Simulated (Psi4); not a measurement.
# B2PH3SO (SMILES B1OBSP1) at TPSSh/def2-SVP (density fitting, sweep point 9)

We compute energy and forces of B2PH3SO. 

The results are computed with Psi4 1.11.

4 further runs of the same task are left out: 4 set aside as unsound or not needed.

**1. Starting point**

The species is B2PH3SO (8 atoms), meant as a singlet with charge 0. SMILES: `B1OBSP1`. The coordinates come from a PBE0-D4/def2-TZVP relaxation. This is one conformer, not always the lowest.

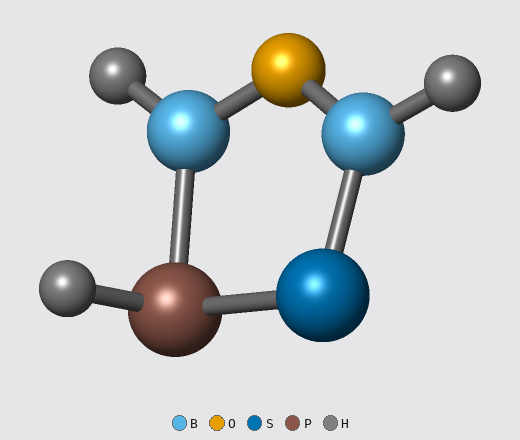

The structure, seen from a chosen angle (boron blue, oxygen amber, sulfur blue, phosphorus brown, hydrogen grey).

**2. Energy and forces at TPSSh/def2-SVP (density fitting, sweep point 9)**

Contents of input.in:

```
memory 1600 mb

molecule {
  B     -0.543500     0.925000     0.366900
  O      0.785500     0.716800     0.574000
  B      1.403800    -0.345600    -0.052500
  S      0.410500    -1.417600    -1.096800
  P     -1.355800    -0.225200    -0.950400
  H     -1.118600     1.785400     0.962000
  H      2.569500    -0.536500     0.094500
  H     -2.059300    -0.959600     0.046400
  symmetry c1
}

set globals {
  basis def2-SVP
  reference rks
  scf_type df
  basis_guess true
}

result = gradient('tpssh')
```

Command:

```bash
$ psi4 -i input.in -o input.out -n 1
```

input.out:

```text
[...]
  Running in c1 symmetry.
[...]
  Nuclear repulsion =  247.769645163598625
[...]
  Multiplicity = 1
[...]
  Nalpha       = 26
  Nbeta        = 26
[...]
    Number of basis functions: 84
[...]
   @DF-RKS iter   1:  -865.90277493078884   -1.49212e-01   7.75339e-03 ADIIS/DIIS
[...]
   @DF-RKS iter  10:  -866.12054831072726   -5.68434e-13   2.59426e-09 DIIS
[...]
    Orbital Energies [Eh]
    ---------------------
    Doubly Occupied:
       1A    -88.711203     2A    -76.935353     3A    -19.108893
       4A     -7.880117     5A     -6.764088     6A     -6.760684
       7A     -6.507530     8A     -5.835892     9A     -5.831155
      10A     -5.828881    11A     -4.663789    12A     -4.660162
      13A     -4.656627    14A     -1.026008    15A     -0.747984
      16A     -0.616889    17A     -0.560669    18A     -0.462303
      19A     -0.450308    20A     -0.419160    21A     -0.398641
      22A     -0.364699    23A     -0.318433    24A     -0.313364
      25A     -0.288682    26A     -0.253718
[...]
  @DF-RKS Final Energy:  -866.12054831072726
   => Energetics <=
    Nuclear Repulsion Energy =            247.7696451635986250
    One-Electron Energy =               -1685.8501768881599219
    Two-Electron Energy =                 632.3684285375926493
    DFT Exchange-Correlation Energy =     -60.4084451237586464
    Empirical Dispersion Energy =           0.0000000000000000
    VV10 Nonlocal Energy =                  0.0000000000000000
    Total Energy =                       -866.1205483107272585
[...]
 Multipole Moments:
 ------------------------------------------------------------------------------------
     Multipole            Electronic (a.u.)      Nuclear  (a.u.)        Total (a.u.)
 ------------------------------------------------------------------------------------
 L = 1.  Multiply by 2.5417464519 to convert [e a0] to [Debye]
 Dipole X            :         -0.1520854           -0.1275842           -0.2796696
 Dipole Y            :          0.2002814           -0.1027735            0.0975079
 Dipole Z            :         -1.2835744            1.5902731            0.3066988
 Magnitude           :                                                    0.4263649
[...]
  -Total Gradient:
     Atom            X                  Y                   Z
    ------   -----------------  -----------------  -----------------
       1        0.002768138402    -0.002217064141    -0.000468810200
       2       -0.001417987136    -0.002602809043    -0.002389506759
       3       -0.003828269101     0.001789489479     0.000788209339
       4       -0.005215084195     0.007572116784     0.003151135820
       5        0.007707962225    -0.003916966619     0.002433796877
       6        0.002083065234    -0.003001410498    -0.002013686383
       7       -0.004009496857     0.000824920047    -0.000475147958
       8        0.001859231991     0.001500004008    -0.001003139681
[...]
```

Wall time 20 s (1 thread of Intel Xeon 6975P-C (Granite Rapids), shared host); peak memory 1.2 GiB.

**3. Summary of results**

At TPSSh/def2-SVP (density fitting, sweep point 9):

| quantity | value |
| --- | --- |
| total energy | -866.12055 Eh |
| dipole moment | 1.08 D |
| HOMO energy | -6.90 eV |
| LUMO energy | -1.95 eV |
| HOMO–LUMO gap | 4.96 eV |
| largest force on an atom | 0.500 eV/Å |

In words: The largest force is 0.50 eV/Å: the shape isn't a stationary point for this species at this level.
